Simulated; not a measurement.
**Ligand exchange: C2H7FSi + C2H7NZn → C2H9NSi + C2H5FZn**

Species: C2H7FSi `CC[SiH2]F`, singlet; C2H7NZn `C[CH2][Zn][NH2]`, singlet; C2H9NSi `CC[SiH2]N`, singlet; C2H5FZn `C[CH2][Zn][F]`, singlet. The partners trade F for NH2: Si–F and Zn–NH2 bonds give way to Si–NH2 and Zn–F.

Shapes, held fixed at every level: PBE0-D4/def2-TZVP. Flexible molecules stand in one conformer, not always the lowest. Programs: an electronic-structure code. The zero-point and thermal change to 298 K, harmonic and unscaled (PBE0-D4/def2-TZVP), is +1.1 kJ/mol.

```
                level                    kind  ΔH(298 K) (kJ/mol) core time (sum over the molecules)
 r2SCAN-D4/def2-TZVPP                meta-GGA               +18.6                               65 s
  B3LYP-D4/def2-TZVPP           global hybrid               +16.9                               64 s
  BHLYP-D4/def2-TZVPP           global hybrid               +17.4                               41 s
   PBE0-D4/def2-TZVPP           global hybrid               +16.1                               40 s
r2SCAN0-D4/def2-TZVPP           global hybrid               +18.7                               65 s
   wB97X-V/def2-TZVPP  range-separated hybrid               +17.2                            1.7 min
   wB97M-V/def2-TZVPP  range-separated hybrid               +19.1                            2.5 min
```

wB97M-V/def2-TZVPP gives ΔH(298 K) = +19.1 kJ/mol; the levels span +16.1 to +19.1. The median of the levels is +17.4. No measured value is set beside it here. Relativity is left out for Zn unless named. Core time is wall time times threads, on shared x86 and Arm servers, and rough.

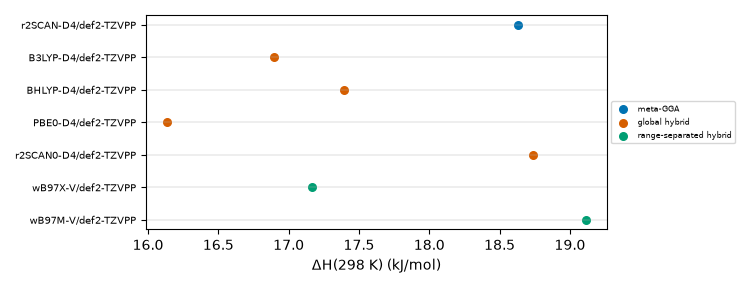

The values of the table, level by level.

Timing: 32 timed runs behind this (inputs of 9 to 13 atoms) took 2.7 s to 2.7 min of wall time each (median 4.8 s), on 2 to 4 threads of AMD EPYC 7R13 or Arm Neoverse V1, plus one NVIDIA H100 GPU for one of the runs. For example: PBE0-D4/def2-TZVPP single point (4 runs), 2.7 to 3.6 s each on 2 to 4 threads; PBE0-D4/def2-TZVP vibrational analysis (4 runs), 99 s to 2.7 min each on 2 to 4 threads, plus one NVIDIA H100 GPU for one of the runs. This isn't a like-for-like benchmark. The hosts and some GPUs were shared with other jobs. The program was a development build.
